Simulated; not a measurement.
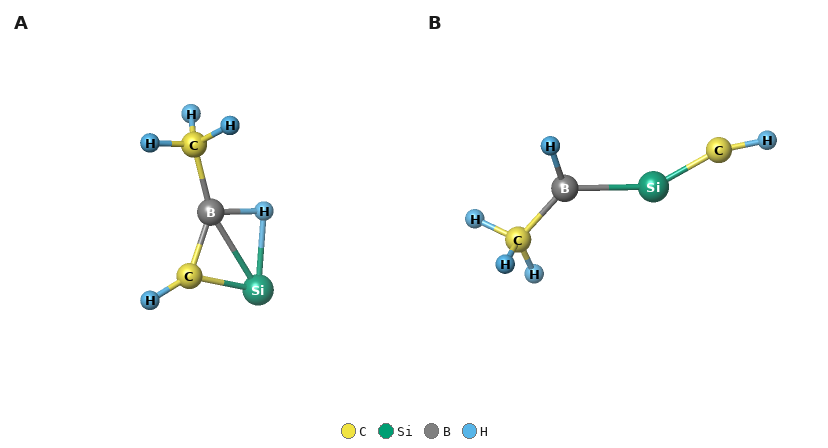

2 stationary structures of one formula. Geometries: PBE0-D4/def2-TZVP. Electronic energies: B3LYP-D4/def2-TZVPP, without zero-point energy. No frequency run is at hand to confirm each as a minimum. Each is one conformer, not always the lowest.

### Which structure is the most stable?

A is lowest; B lies 2.837 eV above it.

Time and hardware: of two timed runs behind this (B3LYP-D4/def2-TZVPP), the shorter took 4.4 s of wall time and the longer 5 s, on 2 threads of Arm Neoverse N1. Shared hosts; development build.
